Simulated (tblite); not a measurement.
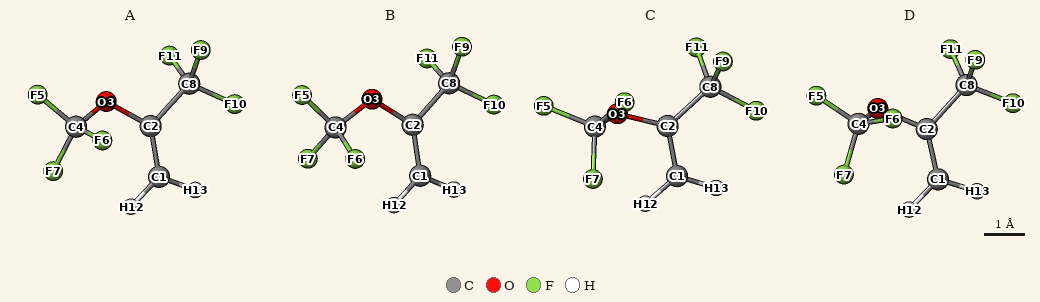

4 geometries from one relaxation of C$_{4}$H$_{2}$F$_{6}$O, in shuffled order. The picture is a ball-and-stick view, seen at a tilt.

These are results of tblite 0.8.0, GFN2-xTB geometry optimisation, gas phase, not measurements. 

Order the frames from highest to lowest energy.

C, D, A, B. They are steps 0, 49, 69, 95, at +20.6 kcal/mol, +2.12 kcal/mol, +1.06 kcal/mol relative to the last. The largest moves after the best rigid fit, 1.47 Å, are those of F6 and F7. Largest moves by element: F 1.47 Å, O 0.71 Å, H 0.70 Å, C 0.40 Å. Some distances before and after: C4–F5 1.403 → 1.320 Å, C8–F10 1.402 → 1.336 Å, O3–C4 1.394 → 1.332 Å, C4–F6 1.390 → 1.339 Å. Among the angles between lasting bonds that change: O3–C2–C8 124.2° → 108.1°, C1–C2–O3 116.8° → 128.5°, C2–O3–C4 127.3° → 119.5°. Groups turn about C2–O3 by about 70°. After 95 geometry steps the energy has fallen by 20.6 kcal/mol. The run took 1.7 s on 1 thread of Intel(R) Xeon(R) Processor @ 2.50GHz, with other jobs on the host.
